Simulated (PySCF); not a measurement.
**NMR shielding calculation, with input and output: C6H9 (charge +1)**

- system: C6H9, charge +1
- method: GIAO PW91/6-31G-J NMR shielding, non-relativistic, IEF-PCM acetone (PySCF 2.14.0)

The geometry comes from this level: GFN2-xTB. It belongs to a series of runs on one base structure; here: solvent acetone; PW91/6-31G-J; conv 1e-06; aux def2-qzvpp-jkfit. Figures and captions count atoms from 1; the log counts them from 0 in places.

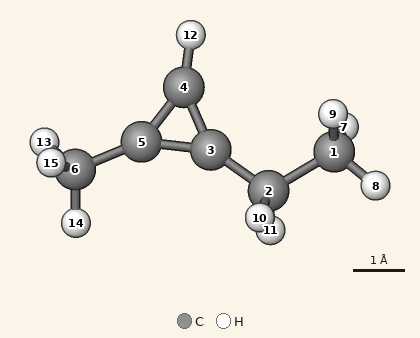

*The input geometry (ball-and-stick view, seen at a tilt; atoms are numbered from 1 in the order of the input).*

Bond lengths as drawn: C–C 1.38 to 1.53 Å and C–H 1.07 to 1.10 Å.

Input file:
```
{"job": {"kind": "nmr", "xc": "PW91", "basis": "6-31G-J", "solvent": "acetone", "pop": true, "scf": {"conv": 1e-06, "aux": "def2-qzvpp-jkfit"}}, "charge": 1, "multiplicity": 1}
C     -2.472596    -0.150610     0.257210
C     -1.206158    -0.117522    -0.593298
C      0.005857    -0.002994     0.173932
C      0.627274     0.093740     1.405427
C      1.404204     0.089642     0.267113
C      2.696142     0.148450    -0.356439
H     -2.462654    -1.000224     0.934443
H     -3.343570    -0.237042    -0.385089
H     -2.571451     0.759473     0.842310
H     -1.232844     0.714668    -1.309367
H     -1.126915    -1.020753    -1.213003
H      0.556553     0.136628     2.468621
H      3.453662    -0.328914     0.265939
H      2.684207    -0.278277    -1.358175
H      2.983875     1.201725    -0.444158
```

The first line tells a small driver script what to run in PySCF; the rest is the geometry in Å.

Hardware: 1 CPU thread, shared host.

Launch command:
```bash
OMP_NUM_THREADS=1 python <driver script> task.json out
```

What the program printed:
```
final grid: 115600 points
cycle   1  E = -233.6290578542  dE =  8.049e-01  |g| = 4.643e-01  |ddm| = 3.514e+00
cycle   2  E = -233.5709985326  dE =  5.806e-02  |g| = 6.531e-01  |ddm| = 1.344e+00
cycle   3  E = -233.6832266476  dE = -1.122e-01  |g| = 3.493e-02  |ddm| = 7.312e-01
cycle   4  E = -233.6834172745  dE = -1.906e-04  |g| = 2.253e-02  |ddm| = 7.482e-02
cycle   5  E = -233.6835572618  dE = -1.400e-04  |g| = 5.462e-03  |ddm| = 3.396e-02
cycle   6  E = -233.6835642993  dE = -7.037e-06  |g| = 1.498e-03  |ddm| = 6.444e-03
cycle   7  E = -233.6835648925  dE = -5.932e-07  |g| = 3.825e-04  |ddm| = 2.128e-03
converged SCF energy = -233.6835648925

GIAO shielding tensors (ppm)
atom      isotropic    diamagn.    paramagn.     s11        s22        s33       span
  0 C      176.547     244.542     -67.996    166.048    174.507    189.086     23.037
  1 C      162.178     248.496     -86.318    143.135    171.321    172.077     28.942
  2 C       -7.347     253.069    -260.416   -160.254    -47.868    186.083    346.337
  3 C       15.713     266.591    -250.878   -100.360    -52.384    199.883    300.243
  4 C       -2.908     262.112    -265.021   -153.837    -49.032    194.144    347.981
  5 C      172.855     250.527     -77.672    148.885    181.733    187.947     39.063
  6 H       31.069      29.030       2.039     27.262     29.059     36.887      9.624
  7 H       31.300      28.424       2.876     26.602     29.395     37.904     11.301
  8 H       31.082      29.052       2.030     27.274     29.065     36.908      9.634
  9 H       28.939      29.696      -0.757     23.666     28.471     34.680     11.014
 10 H       28.939      29.647      -0.708     23.650     28.447     34.720     11.070
 11 H       22.916      29.770      -6.853     19.778     24.461     24.510      4.732
 12 H       29.292      27.205       2.087     25.135     27.757     34.984      9.848
 13 H       29.291      29.316      -0.024     24.906     28.768     34.200      9.293
 14 H       29.632      27.560       2.072     26.331     26.666     35.900      9.569
```

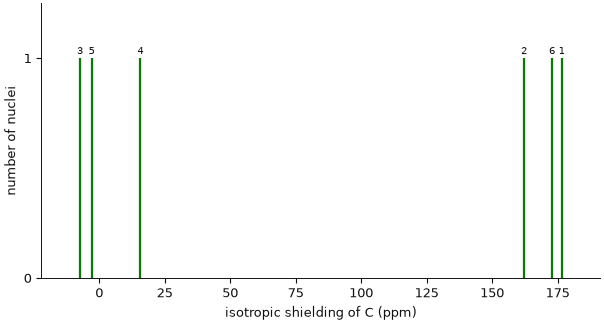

*Isotropic shieldings of the carbon nuclei in this fixed geometry, labelled by atom number; shielding grows to the right, so chemical shift grows to the left.*

The least shielded is C3 (−7.3 ppm), the most shielded C1 (176.5 ppm).

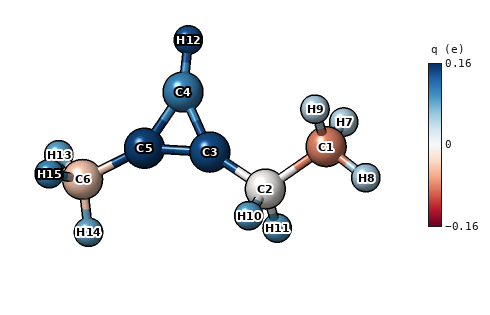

*Hirshfeld charges, as the colour of each atom (ball-and-stick view, seen at a tilt; atoms are numbered from 1 in the order of the input).*

By element: C −0.08 to +0.15 and H +0.05 to +0.14 e.

Results in brief:

```json
{"quantity": "outcome", "value": "converged"}
{"quantity": "total energy", "value": "−233.683565 hartree"}
{"quantity": "HOMO", "value": "−8.92 eV"}
{"quantity": "LUMO", "value": "−3.05 eV"}
{"quantity": "isotropic shielding, C", "value": "−7.3 to 176.5 ppm"}
{"quantity": "isotropic shielding, H", "value": "22.9 to 31.3 ppm"}
{"quantity": "wall time", "value": "8.4 s"}
{"quantity": "peak memory", "value": "0.66 GiB"}
```

Settings chosen away from the usual ones: solvent acetone; PW91/6-31G-J; conv 1e-06; aux def2-qzvpp-jkfit.

Hardware: one thread of Arm Neoverse V1. The machine was shared with other jobs.
